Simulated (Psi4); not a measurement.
# C2F6 (hexafluoroethane): DSD-PBEP86/6-31G(d) (density fitting for correlation, spherical functions)

Aim: the energy change on altering one bond length of C2F6 (hexafluoroethane) at DSD-PBEP86/6-31G* (density fitting for correlation, spherical functions), from 2 runs. 

The calculation is run with Psi4 1.11.

### Step 1. The structure to begin with

C2F6 has 8 atoms, charge 0, and is taken as a singlet. SMILES: `FC(F)(F)C(F)(F)F`. Geometry: relaxed at PBE0-D4/def2-TZVP.

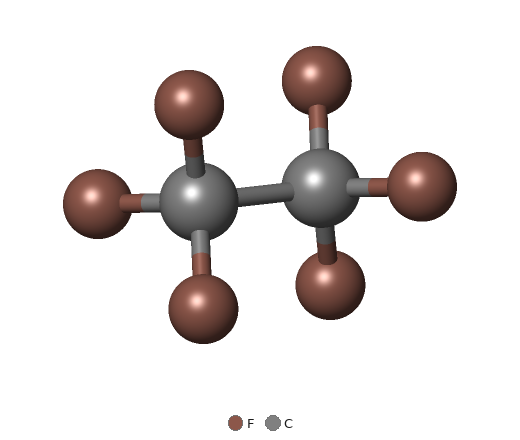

Viewed from a chosen angle; fluorine brown, carbon grey.

### Step 2. The energy at DSD-PBEP86/6-31G(d) (density fitting for correlation, spherical functions)

Input file c2f6.xyz:

```xyz
8
C2F6
F      1.065570    -0.767260     1.152000
C      0.662650    -0.397300    -0.054910
F      1.596070     0.361280    -0.610920
F      0.478560    -1.476610    -0.801220
C     -0.662670     0.397270     0.054890
F     -0.477000     1.479670     0.796360
F     -1.068680     0.762200    -1.152500
F     -1.594500    -0.359250     0.616310
```

Input file run.py:

```python
import psi4

psi4.set_memory('2200 MB')
psi4.set_num_threads(1)
psi4.set_output_file('c2f6.out', False)

with open('c2f6.xyz') as f:
    atoms = ''.join(f.readlines()[2:])
molecule = psi4.geometry('0 1\n' + atoms + 'symmetry c1\nno_reorient\nno_com')

psi4.set_options({
    'basis': '6-31G*',
    'puream': True,
    'e_convergence': 1e-09,
    'd_convergence': 1e-08,
    'scf_type': 'pk',
    'dft_radial_points': 99,
    'dft_spherical_points': 590,
    'num_frozen_docc': 8,
})

E, wfn = psi4.energy('dsd-pbep86', return_wfn=True)
print(f'total energy {E:.8f} hartree = {E * 27.211386:.5f} eV')
for k, v in sorted(psi4.core.scalar_variables().items()):
    print(f'{k:45s} {v:18.10f}')
```

Launch:

```
python run.py
```

c2f6.out:

```text
[...]
  Running in c1 symmetry.
[...]
  Nuclear repulsion =  464.042411859137815
[...]
  Multiplicity = 1
[...]
  Nalpha       = 33
  Nbeta        = 33
[...]
    Number of basis functions: 112
[...]
   @RKS iter   1:  -673.31113314031631   -3.33023e-01   5.89696e-03 DIIS/ADIIS
[...]
   @RKS iter   9:  -673.46830747234594   -1.62572e-11   4.92452e-09 DIIS
[...]
    Orbital Energies [Eh]
    ---------------------
    Doubly Occupied:
       1A    -25.807622     2A    -25.807618     3A    -25.807611
       4A    -25.807610     5A    -25.807597     6A    -25.807595
       7A    -11.166950     8A    -11.166546     9A     -1.640706
      10A     -1.615890    11A     -1.536945    12A     -1.536939
      13A     -1.526499    14A     -1.526493    15A     -0.990550
      16A     -0.879591    17A     -0.819301    18A     -0.795401
      19A     -0.795400    20A     -0.764220    21A     -0.764219
      22A     -0.674850    23A     -0.657144    24A     -0.657142
      25A     -0.651286    26A     -0.651285    27A     -0.622472
      28A     -0.622470    29A     -0.602107    30A     -0.602105
      31A     -0.596997    32A     -0.589523    33A     -0.518448
[...]
  @RKS Final Energy:  -673.46830747234594
   => Energetics <=
    Nuclear Repulsion Energy =            464.0424118591378146
    One-Electron Energy =               -1860.4308135946459970
    Two-Electron Energy =                 743.8735088879249133
    DFT Exchange-Correlation Energy =     -20.9534146247628037
    Empirical Dispersion Energy =           0.0000000000000000
    VV10 Nonlocal Energy =                  0.0000000000000000
    Total Energy =                       -673.4683074723459413
[...]
 Multipole Moments:
 ------------------------------------------------------------------------------------
     Multipole            Electronic (a.u.)      Nuclear  (a.u.)        Total (a.u.)
 ------------------------------------------------------------------------------------
 L = 1.  Multiply by 2.5417464519 to convert [e a0] to [Debye]
 Dipole X            :         -0.0001688            0.0001134           -0.0000554
 Dipole Y            :         -0.0002482            0.0001701           -0.0000781
 Dipole Z            :         -0.0003492            0.0002835           -0.0000657
 Magnitude           :                                                    0.0001161
[...]
```

The script printed:

```text
total energy -674.12250364 hartree = -18343.80766 eV
CURRENT ENERGY                                   -674.1225036364
CURRENT REFERENCE ENERGY                         -673.4683074723
DD SOLVATION ENERGY                                 0.0000000000
DFT FUNCTIONAL TOTAL ENERGY                      -673.4683074723
DFT TOTAL ENERGY                                 -674.1225036364
DFT VV10 ENERGY                                     0.0000000000
DFT XC ENERGY                                     -20.9534146248
DOUBLE-HYBRID CORRECTION ENERGY                    -0.6541961641
DSD-PBEP86 DOUBLE-HYBRID CORRECTION ENERGY         -0.6541961641
DSD-PBEP86 TOTAL ENERGY                          -674.1225036364
GRID ELECTRONS ALPHA                               33.0000003182
GRID ELECTRONS BETA                                33.0000003182
GRID ELECTRONS TOTAL                               66.0000006364
NUCLEAR REPULSION ENERGY                          464.0424118591
ONE-ELECTRON ENERGY                             -1860.4308135946
PCM POLARIZATION ENERGY                             0.0000000000
PE ENERGY                                           0.0000000000
SCF ITERATION ENERGY                             -673.4683074723
SCF ITERATIONS                                      9.0000000000
SCF TOTAL ENERGY                                 -673.4683074723
TWO-ELECTRON ENERGY                               743.8735088879
XC GRID RADIAL POINTS                              99.0000000000
XC GRID SPHERICAL POINTS                          590.0000000000
XC GRID TOTAL POINTS                           439538.0000000000
```

Run time: 13 s. Hardware: 1 thread of Intel Xeon 6975P-C (Granite Rapids), shared host; peak memory 0.82 GiB.

### Step 3. The distorted shape

Input file calc.inp:

```
memory 2200 MB

molecule mol {
  F      2.18757909    -0.43009033     2.88214037
  C      1.42617064     0.26903275     0.60141101
  F      3.19007880     1.70254119    -0.44929561
  F      0.90434733    -2.79038849    -1.51408637
  C     -1.07832119     1.77055244     0.80890294
  F     -0.72745574     3.81599199     2.21007817
  F     -1.84556889     2.46017019    -1.47273349
  F     -2.83922469     0.34093683     1.86983298
  units au
  symmetry c1
  no_reorient
  no_com
}

set {
  basis                6-31G*
  reference            rks
  puream               true
  e_convergence        1e-09
  d_convergence        1e-08
  scf_type             pk
  dft_radial_points    99
  dft_spherical_points 590
  num_frozen_docc      8
}

energy("dsd-pbep86")
```

Launch:

```
psi4 -i calc.inp -o calc.out -n 1
```

calc.out:

```text
[...]
  Running in c1 symmetry.
[...]
  Nuclear repulsion =  440.564125375084018
[...]
  Multiplicity = 1
[...]
  Nalpha       = 33
  Nbeta        = 33
[...]
    Number of basis functions: 112
[...]
   @RKS iter   1:  -673.05677620761503   -7.14622e-01   7.12408e-03 ADIIS/DIIS
[...]
   @RKS iter  15:  -673.32911895421091   -1.13687e-12   1.52624e-09 DIIS
[...]
    Orbital Energies [Eh]
    ---------------------
    Doubly Occupied:
       1A    -25.861022     2A    -25.861016     3A    -25.836144
       4A    -25.823250     5A    -25.823169     6A    -25.706729
       7A    -11.214196     8A    -11.201958     9A     -1.655927
      10A     -1.632224    11A     -1.573114    12A     -1.554062
      13A     -1.545745    14A     -1.346301    15A     -1.017411
      16A     -0.896957    17A     -0.831060    18A     -0.813001
      19A     -0.803836    20A     -0.778318    21A     -0.745019
      22A     -0.701562    23A     -0.673803    24A     -0.670561
      25A     -0.669805    26A     -0.648549    27A     -0.632623
      28A     -0.625690    29A     -0.609959    30A     -0.581317
      31A     -0.508699    32A     -0.508562    33A     -0.483420
[...]
  @RKS Final Energy:  -673.32911895421091
   => Energetics <=
    Nuclear Repulsion Energy =            440.5641253750840178
    One-Electron Energy =               -1813.2042031139135361
    Two-Electron Energy =                 720.1988793360990257
    DFT Exchange-Correlation Energy =     -20.8879205514805015
    Empirical Dispersion Energy =           0.0000000000000000
    VV10 Nonlocal Energy =                  0.0000000000000000
    Total Energy =                       -673.3291189542109123
[...]
 Multipole Moments:
 ------------------------------------------------------------------------------------
     Multipole            Electronic (a.u.)      Nuclear  (a.u.)        Total (a.u.)
 ------------------------------------------------------------------------------------
 L = 1.  Multiply by 2.5417464519 to convert [e a0] to [Debye]
 Dipole X            :         -9.7978924            9.9148998            0.1170074
 Dipole Y            :        -57.2544391           58.1299636            0.8755244
 Dipole Z            :        -39.5997273           40.1953081            0.5955808
 Magnitude           :                                                    1.0653404
[...]
```

It took 17 s on 1 thread of Intel Xeon 6975P-C (Granite Rapids), shared host; peak memory 0.91 GiB.

### Step 4. Summary of results

At DSD-PBEP86/6-31G* (density fitting for correlation, spherical functions), 8 core orbitals frozen:

| quantity | value |
| --- | --- |
| first shape: total energy | -674.12250 Eh |
| first shape: HOMO energy (SCF part's orbitals) | -14.11 eV |
| first shape: LUMO energy (SCF part's orbitals) | 5.96 eV |
| first shape: HOMO–LUMO gap (SCF part's orbitals) | 20.07 eV |
| distorted shape: total energy | -674.00938 Eh |
| distorted shape: HOMO energy (SCF part's orbitals) | -13.15 eV |
| distorted shape: LUMO energy (SCF part's orbitals) | -1.02 eV |
| distorted shape: HOMO–LUMO gap (SCF part's orbitals) | 12.13 eV |
| energy change with the C2–F4 bond stretched from 1.325 to 1.988 Å | 3.078 eV |

In words: With the C2–F4 bond stretched from 1.325 to 1.988 Å the energy rises by 3.08 eV (297 kJ/mol). The first shape isn't relaxed at this level, so the change isn't measured from a minimum.
